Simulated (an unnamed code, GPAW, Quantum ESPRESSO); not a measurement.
## Photoemission of NH2 on a SiC sheet in every 8 sites

What would XPS and angle-resolved spectra of NH2 on a SiC sheet in every 8 sites look like?

Method: DFT, PBE, plane-wave PAW, default files, scalar-relativistic, in the first sound run; inputs show where later runs differ, in the unnamed code, Quantum ESPRESSO 7.5 and GPAW 26.7.0.

## (1) The structure

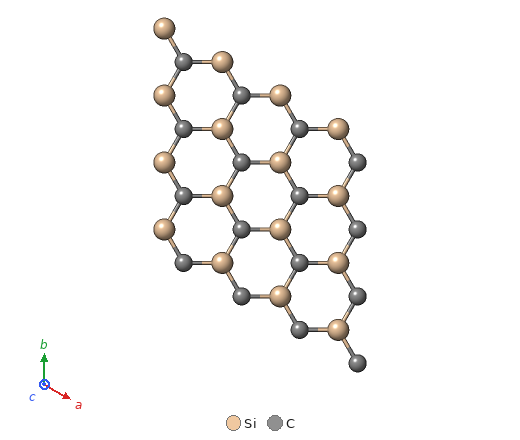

The starting structure, seen from above (silicon light orange, carbon grey). 4×4×1 cells are drawn.

The cell holds 2 atoms: 1 Si and 1 C. Its edges and angles: a = 3.095 Å, b = 3.095 Å, c = 16.000 Å, α = 90.0°, β = 90.0°, γ = 120.0°. It derives from SiC. Vacuum lies along c.

## (2) The plain sheet

The plain sheet, as typed and not relaxed, is the reference.

input.yaml

```yaml
crystal:
  lattice:
    - [3.095, 0.0, 0.0]
    - [-1.5475, 2.6803486247, 0.0]
    - [0.0, 0.0, 16.0]
  atoms:
    - { symbol: Si, position: [0.3333333333, 0.6666666667, 0.5] }
    - { symbol: C, position: [0.6666666667, 0.3333333333, 0.5] }
kpoints:
  mp_grid: { grid: [24, 24, 1] }
  band_path:
    path:
      - [0.3333333333333, 0.3333333333333, 0.0]
      - [0.0, 0.0, 0.0]
      - [0.5, 0.0, 0.0]
      - [0.3333333333333, 0.3333333333333, 0.0]
    npoints: 20
scf:
  occupations: { method: fermi_dirac, width: 0.03 }
  n_extra_bands: 8
hamiltonian:
  xc: pbe
  pseudopotentials: { kind: paw }
output:
  forces: true
  write_potential: true
  volumetric_format: []
  efg: { contact_densities: true }
  dos:
    projected: true
    de: 0.05
    e_range: [-30, 12]
    method: { smearing: { sigma: 0.1, scheme: gaussian } }
  fatbands: true
```

Started as:

```
$ dft run input.yaml --threads 8 --pin off --max-ram 22528MiB --backend cpu --events-out ev --progress --plain --runs-dir out
```

Numbers of over 12 decimals in the logs are rounded to 6 here.

The log of the run:

```text
scf.n_extra_bands = 8 over 4 filled bands (N_el = 8.0): the run solves 12 bands
Engine: dft, aarch64-unknown-linux-gnu
Pseudopotentials: kind: paw
Pseudopotential: Si, paw, valence charge 4, recommended cutoff 420 eV (normal), Si.paw
Pseudopotential: C, paw, valence charge 4, recommended cutoff 420 eV (normal), C.paw
Functional definition: PBE
  parameter kappa = 0.804
  parameter beta = 0.066725
  exchange = pbe_x(kappa = kappa, mu = beta*pi^2/3)
  correlation = pbe_c(beta = beta)
Crystal: 2 atoms, lattice volume = 132.731 Å³
Basis set: ecut = 420 eV, 2573 PW (Γ), exchange–correlation on 48×48×216 points (8 copies of the dense FFT grid, shifted against one another)
Bands: 12, of which v1, the nominal top of the filled ones, is band 4 counted from 1 (3 counted from 0)
Symmetry: 12 space group operations
Space group: P-6m2 (ITA 187), of the structure as read, at distance tolerance 5.1e-5 Å
k-points: 61 of 576 (time reversal used)
Non-local potential: Si, projectors of the file, l = 0: 2, l = 1: 2, l = 2: 2
Non-local potential: C, projectors of the file, l = 0: 2, l = 1: 2, l = 2: 1
PAW form: soft (Blöchl's): semilocal exchange-correlation on the pseudo side does not see the compensation charge
PAW one-centre angular grid: Si, 110 points (default); XC on 64 Gauss nodes
PAW one-centre angular grid: C, 110 points (default); XC on 64 Gauss nodes
Initial density: superposition of atomic densities (neutral atoms: chi_scale 0, normalization atom), corrected by the library's trained network
Initial wavefunctions: pseudopotential atomic-orbital guess
Functional: x = pbe(κ = 0.804, μ = 0.219515), c = pbe(β = 0.066725)
SCF iter   1: F=—  HF=-886.151442 eV  |F-HF|=—  |Δ(HF+E_count)|=         —  Δρ=1.35e-3  dr2=2.53e-3  ethr=1.77e-3  ⟨swp⟩=7.2  Hψ=6062  notcnv=0  defer=5
preconditioner: auto → none  [insulator: Δε(μ)=2.543 eV  Ē_g=13.105 eV  σ=0.030 eV  W_gap=1.00  n_scr=8 (ndim 8)  ℏωp=9.1 eV  f_vac=0.705  D(μ)=0.00/eV (n_scr^D=0)  ε∞_Penn≈1.5]
SCF iter   2: F=—  HF=-886.152645 eV  |F-HF|=—  |Δ(HF+E_count)|=   1.20e-3  Δρ=6.44e-4  dr2=6.24e-4  ethr=3.16e-5  ⟨swp⟩=2.9  Hψ=1762  notcnv=0  defer=156
SCF iter   3: F=—  HF=-886.153070 eV  |F-HF|=—  |Δ(HF+E_count)|=   4.26e-4  Δρ=4.30e-4  dr2=2.58e-4  ethr=7.80e-6  ⟨swp⟩=2.2  Hψ=1142  notcnv=0  defer=156
SCF iter   4: F=—  HF=-886.153084 eV  |F-HF|=—  |Δ(HF+E_count)|=   1.35e-5  Δρ=9.80e-5  dr2=9.90e-6  ethr=3.23e-6  ⟨swp⟩=2.8  Hψ=1061  notcnv=0  defer=156
SCF iter   5: F=—  HF=-886.153139 eV  |F-HF|=—  |Δ(HF+E_count)|=   5.46e-5  Δρ=2.35e-5  dr2=7.59e-7  ethr=1.24e-7  ⟨swp⟩=2.1  Hψ=1146  notcnv=0  defer=158
SCF iter   6: F=-886.153139 eV  HF=-886.153139 eV  |F-HF|=4.59e-9  |Δ(HF+E_count)|=   8.42e-7  Δρ=4.05e-6  dr2=2.66e-8  ethr=1.25e-9  ⟨swp⟩=16.7  Hψ=6242  notcnv=0
SCF 1 converged in 6 iterations: F = -886.153139 eV  dr2 = 2.66e-8
  greatest PAW one-centre occupation: 0.652 electrons in one spin orbital (limit 2), on the C atom at site 1 (counted from 0), in its partial waves of l = 0
NSCF: frozen V_eff on 61 k-points
SCF converged after 6 iterations
Free energy (F): -886.153139 eV
Harris-Foulkes:  -886.153139 eV  (|F-HF|=4.59e-9)
Internal energy: -886.153139 eV  (E = F + TS)
E sigma→0 (E₀):  -886.153139 eV
Fermi energy:    -1.498223 eV
--- Per-component energies (eV) ---
  E_band       = -66.887063
  E_kinetic    = 131.496212
  E_local      = -1578.680412  (includes V_loc(G=0)·N_el)
  E_nonlocal   = 52.704090
  E_hartree    = 721.575340
  E_xc         = -103.430747
  E_vxc        = -106.425080  (∫ρ·V_xc dr)
  E_paw        = -612.038760  (= ΣΔE_a)
  E_vpaw       = -9.130003  (= ΣTr[D̂ρ^β])
  E_aug_tail   = 0.000014  (compensation charges beyond the density's cutoff)
  E_ewald      = 502.221123
  E_smearing   = -0.000000  (= −TS)
  E_closure    = 0.000000  (closes the sum)
  Σ components = -886.153139   (vs F -886.153139, Δ=0.00e0)
--- Forces (eV/Å), atoms counted from 1 ---
  atom   1  Si    -0.00000000    -0.00000000     0.00000000
  atom   2  C      0.00000000     0.00000000     0.00000000
  max |Σ_I F_I| component: 7.40e-17 eV/Å
--- PAW observables at the nuclei: V_zz in 10²¹ V/m², potentials from the cell's mean, atoms counted from 1 ---
  atom   1  Si V_zz =   +10.758569   η = 0.0000   by run symmetry: allowed
            electrostatic potential = -1348.807422 V   contact ρ = 12808.752899 e/Å³
  atom   2  C  V_zz =    +0.620353   η = 0.0000   by run symmetry: allowed
            electrostatic potential = -405.171404 V   contact ρ = 867.256602 e/Å³
--- Band table (eV; the first three rows and the last of 61) ---
  k-point 0: bands = [-16.4439, -6.5171, -4.0835, -4.0835, 0.3116, 2.0223, 2.3614, 3.5537, ... 4 higher]
  k-point 1: bands = [-16.4153, -6.4871, -4.2159, -4.1188, 0.3624, 2.0546, 2.4021, 3.6040, ... 4 higher]
  k-point 2: bands = [-16.3297, -6.3974, -4.5850, -4.2193, 0.5013, 2.1501, 2.5186, 3.7132, ... 4 higher]
  k-point 60: bands = [-12.8999, -10.0192, -8.4088, -2.7524, -0.1887, 4.1635, 4.4790, 6.0594, ... 4 higher]
```

It took 3.2 s on 8 threads of Arm Neoverse V1, shared host; peak memory 0.59 GiB.

This step gave:

```
free energy                                                         : -886.1531 eV
Fermi energy                                                        : -1.498 eV
symmetry operations                                                 : 12
gap on the k-mesh                                                   : 2.547 eV
zero of energy                                                      : valence-band maximum
share of occupied states in no projected shell                      : 0.012 of the occupied states in the window
gap on the path                                                     : 2.547 eV
least direct gap on the path                                        : 2.564 eV
valence top on path                                                 : 0 eV
ionisation potential, upper face                                    : 5.030 eV
upper vacuum level less the lowest empty level (Kohn–Sham affinity) : 2.482 eV
ionisation potential, lower face                                    : 5.030 eV
```

Electronic bands along the path, in eV, zero at the valence-band maximum; v1 is the highest filled band, c1 the lowest empty one:

```
point      v4     v3     v2     v1    c1    c2    c3
    K  -10.15  -7.27  -5.66   0.00  2.56  6.92  7.23
    Γ  -13.69  -3.77  -1.33  -1.33  3.06  4.78  5.11
    M  -10.74  -7.88  -2.86  -0.70  2.55  3.85  8.01
    K  -10.15  -7.27  -5.66   0.00  2.56  6.92  7.23
```

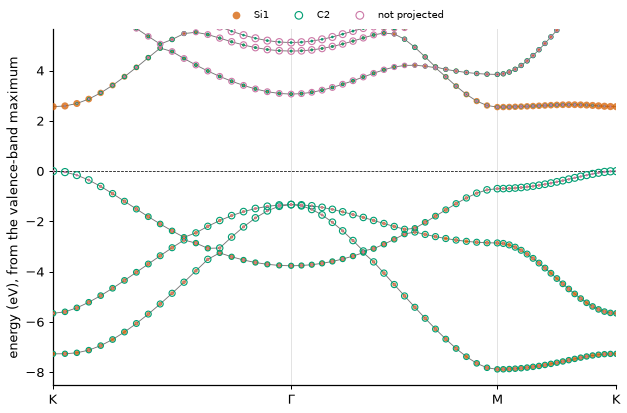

Electronic bands along the path; dots are coloured as in the legend, and their area grows with the weight.

Maxima picked by a test of local sharpness, so broad peaks and shoulders can be missing; peaks within 0.45 eV of a curve's cut are left out. Valence peaks, by row:

```
photon energy (eV)  binding energy (eV)  height (% of the maximum within 13 eV)  main shell  its share (%)
              21.2                10.75                                   12.36        C 2s          66.91
              21.2                7.296                                   41.99        C 2p          93.77
              21.2                2.796                                     100        C 2p          97.06
              21.2               0.7458                                   70.55        C 2p          98.66
               100                 10.8                                   88.54        C 2s          74.29
               100                7.246                                   55.66        C 2p          47.25
               100                2.846                                     100        C 2p          64.85
               100               0.7458                                    58.5        C 2p          79.74
              1487                10.85                                     100        C 2s          64.05
              1487                7.296                                   78.32       Si 3s          84.92
              1487                3.196                                   35.35       Si 3p          49.12
              5415                12.85                                   85.55       Si 3s           67.9
              5415                 10.9                                   90.75        C 2s          53.45
              5415                7.296                                     100       Si 3s          93.14
              5415                3.796                                   27.43       Si 3s          67.69
              9252                 12.9                                   81.85       Si 3s          72.52
              9252                10.95                                    82.4       Si 3s          49.12
              9252                7.296                                     100       Si 3s          94.67
```

From the valence-band maximum. Planar mean, electrostatic potential against z:

```
z (Å)  planar mean, electrostatic potential (eV)
    0                                       5.03
    1                                       5.03
    2                                       5.03
    3                                       5.03
    4                                       5.03
    5                                       5.02
    6                                       4.84
    7                                       1.47
    8                                      -20.8
    9                                       1.47
   10                                       4.84
   11                                       5.02
   12                                       5.03
   13                                       5.03
   14                                       5.03
   15                                       5.03
```

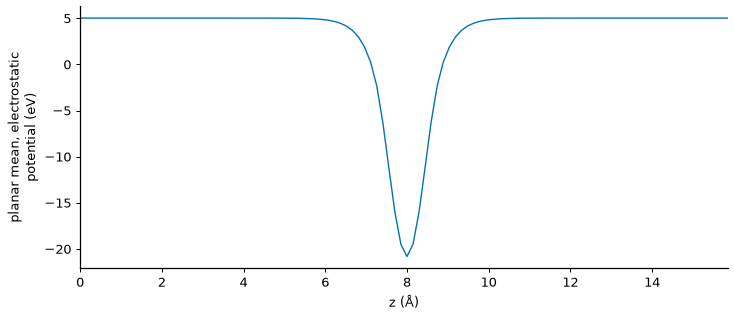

Planar mean, electrostatic potential against z.

Recipe: projected DOS times atomic cross section and asymmetry factor (unpolarised light, 90° from the beam), occupied states only, Fermi edge at 300 K, a Lorentzian width of 0.2 eV growing by 0.03 eV per eV of binding energy, and a resolution of 0.3 eV. Each atom is damped by exp[−depth/(λ cos θ)], θ = 0° from the normal, λ from the universal curve. Curves are cut 10 eV under the photon energy, above any shell that the free atom's threshold puts out of reach, or at the lower edge of the window: 11.2 eV at 21.2 eV, 15.4 eV at 100 eV, 15.4 eV at 1486.7 eV, 15.4 eV at 5414.7 eV and 15.4 eV at 9251.7 eV. Matrix elements of the solid and inelastic losses aren't modelled, nor non-dipole terms, which matter above 3 keV.

How the area divides among the shells (%):

```
shell  21.2 eV  100 eV  1486.7 eV  5414.7 eV  9251.7 eV
Si 3s      0.7    10.0       47.4       66.7       71.9
Si 3p      2.0    18.8       14.2        5.4        3.4
 C 2s      3.5    30.5       35.6       27.4       24.4
 C 2p     93.7    40.7        2.7        0.5        0.3
```

(Part 1 of 9 ends here.)

[Logs are printed without paths, hosts, clocks, repeated set-up lines and the standing remarks that a program may print on its own settings, such as how far it seeks lower states.]

[Hosts, paths, dates, database ids (printed as entryN), source tags and the programs' standing remarks are cut or masked in the printed files.]

[Maps of the electrostatic potential energy from the unnamed code leave out the sawtooth potential of an applied field or a dipole correction, so their vacuum need not be flat; work functions include it.]
